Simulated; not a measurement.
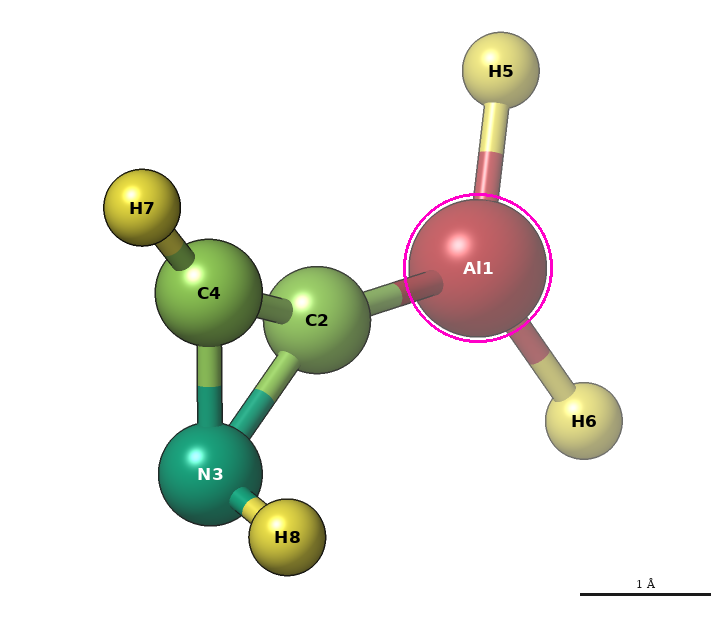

Orthographic view. Depth is shown by fading: the farther an atom, the more it takes the colour of the background. Computed geometry: PBE0-D4/def2-TZVP optimisation. No frequency run is at hand to confirm it as a minimum.

Question: Which atoms are bonded to the circled atom?

Answer: The circled atom is Al1; it is bonded to C2, H5, H6.

Question: Which two atoms are farthest apart in space?

Answer: H6 and H7, 5.29 Å.

Question: Of C2 and C4, which is nearer the viewer?

Answer: C4; the bond to C2 points away from the viewer, so it looks shorter than its 1.29 Å.

Question: What is the shortest path along bonds from the circled atom to H8?

Answer: Al1–C2–N3–H8, 3 bonds; through space the two are 3.72 Å apart.

Timing: the PBE0-D4/def2-TZVP run behind this (8 atoms in its input) needed 25 s of wall time on 2 threads of Intel Xeon Platinum 8488C. The host was shared, so the time is rough. The program was a development build.
